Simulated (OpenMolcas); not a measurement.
**Excited-state calculation of SiH (part 1 of 2)**

- system: SiH, multiplicity 2, SMILES [SiH]
- method: CASPT2/6-31G** (OpenMolcas 26.06)

The geometry comes from this level: PBE0-D4/def2-TZVP.

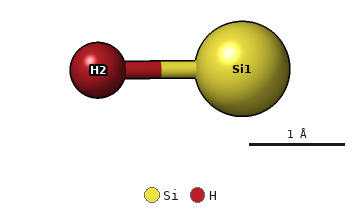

The structure as given in the input (ball-and-stick view, seen on its broad side; atoms are numbered from 1 in the order of the input). Bond lengths as drawn: H–Si 1.53 Å.

The input:
```
&GATEWAY
Coord
coord.xyz
Basis
6-31G**
Group
NoSym
&SEWARD
&RASSCF
FileOrb
$CurrDir/step2.RasOrb
Spin
2
Nactel
5 0 0
Inactive
5
Ras2
5
CIRoot
2 2 1
Tight
1e-8 1e-5
OrbListing
Few
&CASPT2
Multistate
all
IPEA
0.25
Imaginary
0.2
```

File coord.xyz:
```
2

Si     0.000000     0.000000    -0.007580
H      0.000000     0.000000     1.524140
```

Hardware: 1 thread of Intel Xeon (Granite Rapids), 64 GiB of memory available, shared host.

Command:
```bash
export MOLCAS_MEM=1860
pymolcas step10.inp > step10.log
```

Output:
```
--- Start Module: gateway ---

                                              &GATEWAY

                       available to each process: 1.9 GB of memory, 1 thread

++    Symmetry information:
      ---------------------

                    Character Table for C1

                             E
                    a        1  x, y, xy, Rz, z, xz, Ry, yz, Rx, I
--

++    Basis set information:
      ----------------------

      Basis set label: SI.6-31G**.........

      Electronic valence basis set:
      ------------------
      Associated Effective Charge  14.000000 au
      Associated Actual Charge     14.000000 au
      Nuclear Model: Point charge

      Shell  nPrim  nBasis  Cartesian Spherical Contaminant
         s      16       4        X
         p      10       3        X
         d       1       1        X

      Basis set label: H.6-31G**.........

      Electronic valence basis set:
      ------------------
      Associated Effective Charge   1.000000 au
      Associated Actual Charge      1.000000 au
      Nuclear Model: Point charge

      Shell  nPrim  nBasis  Cartesian Spherical Contaminant
         s       4       2        X
         p       1       1        X
--

++    Molecular structure info:
      -------------------------

                    ************************************************
                    **** Cartesian Coordinates / bohr, angstrom ****
                    ************************************************

     Center  Label                x              y              z                     x              y              z
        1      SI1              0.000000       0.000000      -0.014324              0.000000       0.000000      -0.007580
        2      H2               0.000000       0.000000       2.880207              0.000000       0.000000       1.524140
--

            Nuclear Potential Energy              4.83670707 au

--- Stop Module: gateway /rc=_RC_ALL_IS_WELL_ ---

--- Start Module: seward ---

                                              &SEWARD

                       available to each process: 1.9 GB of memory, 1 thread

               SEWARD will generate:
                  Multipole Moment integrals up to order  2
                  Kinetic Energy integrals
                  Nuclear Attraction integrals (point charge)
                  One-Electron Hamiltonian integrals
                  Velocity integrals
                  Orbital angular momentum around (  0.0000   0.0000   0.0863 )
                  Velocity quadrupole around (  0.0000   0.0000   0.0863 )
                  Two-Electron Repulsion integrals

                   Integrals are discarded if absolute value <: 1.00E-14
                   Integral cutoff threshold is set to       <: 1.00E-16

            Nuclear Potential Energy              4.83670707 au

      Basis set specifications :
      Symmetry species         a
      Basis functions           24

--- Stop Module: seward /rc=_RC_ALL_IS_WELL_ ---

--- Start Module: rasscf ---

                                              &RASSCF

                       available to each process: 1.9 GB of memory, 1 thread

      Header of the ONEINT file:
      --------------------------

      OrdInt status: non-squared

      Cartesian coordinates in angstrom:
      -----------------------------------------------------
      No.  Label        X            Y            Z
      -----------------------------------------------------
       1   SI1        0.00000000   0.00000000  -0.00758000
       2   H2         0.00000000   0.00000000   1.52414000
      -----------------------------------------------------
      Nuclear repulsion energy =    4.83670707

++    Wave function specifications:
      -----------------------------

      Number of closed shell electrons          10
      Number of electrons in active shells       5
      Max number of holes in RAS1 space          0
      Max nr of electrons in RAS3 space          0
      Number of inactive orbitals                5
      Number of active orbitals                  5
      Number of secondary orbitals              14
      Spin quantum number                      0.5
      State symmetry                             1
--

++    Orbital specifications:
      -----------------------

      Symmetry species                           1
                                                 a
      Frozen orbitals                            0
      Inactive orbitals                          5
      Active orbitals                            5
      RAS1 orbitals                              0
      RAS2 orbitals                              5
      RAS3 orbitals                              0
      Secondary orbitals                        14
      Deleted orbitals                           0
      Number of basis functions                 24
--

++    CI expansion specifications:
      ----------------------------

      Number of CSFs                            75
      Number of determinants                   100
      Number of root(s) required                 2
      Root chosen for geometry opt.              2
      CI roots used                              1     2
      weights                                0.500 0.500
      highest root included in the CI            2
      max. size of the explicit Hamiltonian     75
--

++    Optimization specifications:
      ----------------------------

      RASSCF algorithm: Conventional
      Maximum number of macro iterations       200
      Maximum number of SX iterations          100
      Threshold for RASSCF energy            1.000E-08
      Threshold for max MO rotation          1.000E-01
      Threshold for max BLB element          1.000E-04
      Level shift parameter                  5.000E-01
      Make Quasi-Newton update
--

      The MO-coefficients are taken from the file:
      step2.RasOrb
      Title: RASSCF average (pseudo-natural) orbitals

      Total molecular charge    0.00

      ************************************************************************************************************************
      *                                            Wave function control section                                             *
      ************************************************************************************************************************

                                         RASSCF iterations: Energy and convergence statistics
                                         ----------------------------------------------------

          iter iter root      energy       change     param      element    value   shift minimum  type update hh:mm:ss
 Nr of preliminary CI iterations:   1
        1   1    3    0  -289.43444736    0.00E+00   4.41E-06    7  20 1  2.11E-06   0.14   0.00    SX    NO    0:00:00
        2   1    2    0  -289.43444736   -9.78E-12  -2.36E-06    7  20 1  7.32E-07   0.14   0.00    SX    NO    0:00:00
        3   1    2    0  -289.43444736   -2.39E-12   1.23E-06    7  20 1  3.10E-07   0.14   0.00    SX    NO    0:00:00
        4   1    2    0  -289.43444736    1.14E-13  -6.30E-07    7  20 1  1.35E-07   0.14   0.00    SX    NO    0:00:00
      Convergence after  4 iterations
        5   1    2    0  -289.43444736   -3.41E-13  -6.30E-07    6  17 1  6.33E-08   0.14   0.00    SX    NO    0:00:00

      ************************************************************************************************************************
                                                      Wave function printout:
                       occupation of active orbitals, and spin coupling of open shells (u,d: Spin up or down)
      ************************************************************************************************************************

      Note: transformation to natural orbitals
      has been made, which may change the order of the CSFs.

      printout of CI-coefficients larger than  0.05 for root  1
      energy=    -289.434447
      conf/sym  11111     Coeff  Weight
             1  22u00  -0.98234 0.96499
            30  20u20  -0.13765 0.01895
            37  udu02  -0.05502 0.00303
            41  02u02  -0.08474 0.00718

      printout of CI-coefficients larger than  0.05 for root  2
      energy=    -289.434447
      conf/sym  11111     Coeff  Weight
             4  220u0  -0.98234 0.96499
            10  202u0   0.13765 0.01895
            57  ud0u2  -0.05502 0.00303
            59  020u2  -0.08474 0.00718

      Natural orbitals and occupation numbers for root  1
      sym 1:   1.977884   1.952978   1.000000   0.043118   0.026020

      Natural orbitals and occupation numbers for root  2
      sym 1:   1.977884   1.952978   0.043118   1.000000   0.026020

      ************************************************************************************************************************
      *                                                    Final results                                                     *
      ************************************************************************************************************************

++    Final optimization conditions:
      ------------------------------

      Average CI energy                            -289.43444736
      RASSCF energy for state  2                   -289.43444736
      Super-CI energy                                -0.00000000
      RASSCF energy change                           -0.00000000
      Max change in MO coefficients               6.489E-07
      Max non-diagonal density matrix element    -6.304E-07
      Maximum BLB matrix element                  6.333E-08
      (orbital pair   6,  17 in symmetry   1)
      Norm of electronic gradient            2.584E-02
--

      Final state energy(ies):
      ------------------------

::    RASSCF root number  1 Total energy:   -289.43444737
::    RASSCF root number  2 Total energy:   -289.43444736

++    Molecular orbitals:
      -------------------

      Pseudonatural active orbitals and approximate occupation numbers

      Molecular orbitals for symmetry species 1: a

      Orbital                 1         2         3         4         5         6         7         8         9        10
      Energy           -68.7868   -6.1430   -4.2442   -4.2442   -4.2430   -0.5801   -0.4044   -0.0427   -0.0427    0.4596
      Occ. No.           2.0000    2.0000    2.0000    2.0000    2.0000    1.9779    1.9530    0.5216    0.5216    0.0260

     1 SI1    1s         0.9968   -0.2701   -0.0000   -0.0000   -0.0015    0.0368    0.0514   -0.0000   -0.0000    0.0245
     2 SI1    2s         0.0121    1.0314    0.0000    0.0000    0.0057   -0.1747   -0.2469    0.0000    0.0000   -0.0960
     3 SI1    3s        -0.0212    0.0095   -0.0000   -0.0000   -0.0059    0.3484    0.5411    0.0000   -0.0000    0.3672
     4 SI1    *s         0.0038   -0.0053    0.0000    0.0000    0.0012    0.0676    0.4480   -0.0000   -0.0000    0.1801
     5 SI1    2px        0.0000    0.0000    0.5902   -0.7998    0.0000    0.0000   -0.0000   -0.1360   -0.1843   -0.0000
     6 SI1    3px       -0.0000   -0.0000    0.0133   -0.0180    0.0000   -0.0000    0.0000    0.3829    0.5190    0.0000
     7 SI1    *px        0.0000   -0.0000   -0.0033    0.0045   -0.0000   -0.0000    0.0000    0.2812    0.3812   -0.0000
     8 SI1    2py        0.0000   -0.0000    0.7998    0.5902   -0.0000   -0.0000    0.0000   -0.1843    0.1360   -0.0000
     9 SI1    3py       -0.0000   -0.0000    0.0180    0.0133   -0.0000    0.0000   -0.0000    0.5190   -0.3829    0.0000
    10 SI1    *py        0.0000    0.0000   -0.0045   -0.0033    0.0000    0.0000   -0.0000    0.3812   -0.2812   -0.0000
    11 SI1    2pz        0.0001    0.0039    0.0000   -0.0000   -0.9934   -0.1257    0.1243   -0.0000   -0.0000   -0.2138
    12 SI1    3pz       -0.0000    0.0019   -0.0000   -0.0000   -0.0230    0.2940   -0.3152   -0.0000    0.0000    0.7804
    13 SI1    *pz        0.0000    0.0001    0.0000    0.0000    0.0039    0.0608   -0.1481    0.0000    0.0000    0.3530
    14 SI1    *200       0.0042    0.0003   -0.0000    0.0000    0.0012   -0.0144    0.0142    0.0000    0.0000   -0.0008
    15 SI1    *110       0.0000    0.0000   -0.0000    0.0000   -0.0000    0.0000   -0.0000    0.0000   -0.0000    0.0000
    16 SI1    *101      -0.0000   -0.0000    0.0003   -0.0004    0.0000    0.0000    0.0000   -0.0007   -0.0010    0.0000
    17 SI1    *020       0.0042    0.0003    0.0000   -0.0000    0.0012   -0.0144    0.0142   -0.0000   -0.0000   -0.0008
    18 SI1    *011      -0.0000    0.0000    0.0004    0.0003   -0.0000    0.0000   -0.0000   -0.0010    0.0007   -0.0000
    19 SI1    *002       0.0042    0.0002    0.0000    0.0000    0.0002    0.0386   -0.0247   -0.0000    0.0000    0.0126
    20 H2     1s         0.0002    0.0006   -0.0000    0.0000   -0.0019    0.2964   -0.1203    0.0000    0.0000   -0.7652
    21 H2     *s        -0.0001    0.0015   -0.0000    0.0000   -0.0021    0.3396   -0.2516    0.0000    0.0000   -0.4565
    22 H2     *px        0.0000   -0.0000   -0.0001    0.0002   -0.0000   -0.0000    0.0000    0.0046    0.0062   -0.0000
    23 H2     *py        0.0000   -0.0000   -0.0002   -0.0001   -0.0000    0.0000   -0.0000    0.0062   -0.0046    0.0000
    24 H2     *pz        0.0001   -0.0002    0.0000    0.0000    0.0007   -0.0154    0.0010   -0.0000   -0.0000   -0.0076
--

      Von Neumann Entropy (Root   1) =  0.75022

      Mulliken population analysis for root number:  1
      -----------------------------------------------

++    Molecular charges:
      ------------------

      Mulliken charges per centre and basis function type
      ---------------------------------------------------

                SI1     H2
      1s       1.9991  0.5046
      2s       2.0001  0.0000
      2px      1.9889  0.0000
      2pz      1.9927  0.0000
      2py      1.9899  0.0000
      3s       1.1639  0.0000
      3px      0.2327  0.0000
      3pz      0.6842  0.0000
      3py      0.3956  0.0000
      *s       0.6655  0.6534
      *px      0.1585  0.0003
      *pz      0.2298  0.0048
      *py      0.2767  0.0006
      *200     0.0098  0.0000
      *110     0.0000  0.0000
      *101     0.0000  0.0000
      *020     0.0098  0.0000
      *011     0.0000  0.0000
      *002     0.0393  0.0000
      Total   13.8363  1.1637

      N-E      0.1637 -0.1637

      Total electronic charge=   15.000000

      Total            charge=   -0.000000
--

      Expectation values of various properties for root number:  1
      -----------------------------------------------------------

++    Molecular properties:
      ---------------------
```

The OpenMolcas run behind this (2 atoms in its input) took 1.3 s on one thread of Intel Xeon 6975P-C (Granite Rapids). The machine was shared with other jobs.
